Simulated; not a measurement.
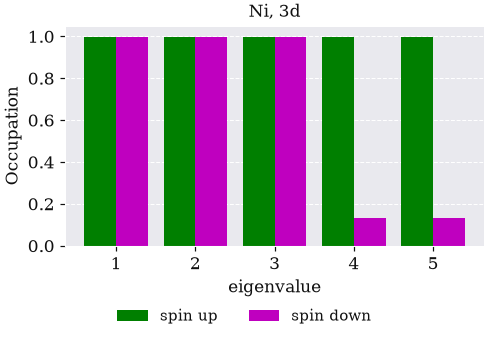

Write a caption with the findings.

Eigenvalues of the local occupation matrix of the d shell (Löwdin-orthogonalised atomic projectors). System: NiO, space group P6_3/mmc (No. 194), 4 atoms in the cell, NiAs type. Computed with an electronic-structure code: DFT PBE+U, scalar-relativistic, plane waves, PAW, Ueff = 6.2 eV on Ni d, spin-polarised, 10×10×6 k mesh.

Counting eigenvalues over 0.6 as filled, Ni has 8 filled d states (d⁸), 5 up and 3 down; the eigenvalues sum to 8.2. The small eigenvalues come from mixing with neighbours' orbitals.

The structure was built from a prototype or by substitution, so it need not be a known phase. A lower state was found for this cell. Open shells can settle in several states, and this one need not be the lowest.

The PBE+U single point behind this (4 atoms in its input) needed 5.4 s on 2 threads of Arm Neoverse V1, with a peak memory of 0.42 GiB. The host was shared, so the time is rough. The program was a development build.
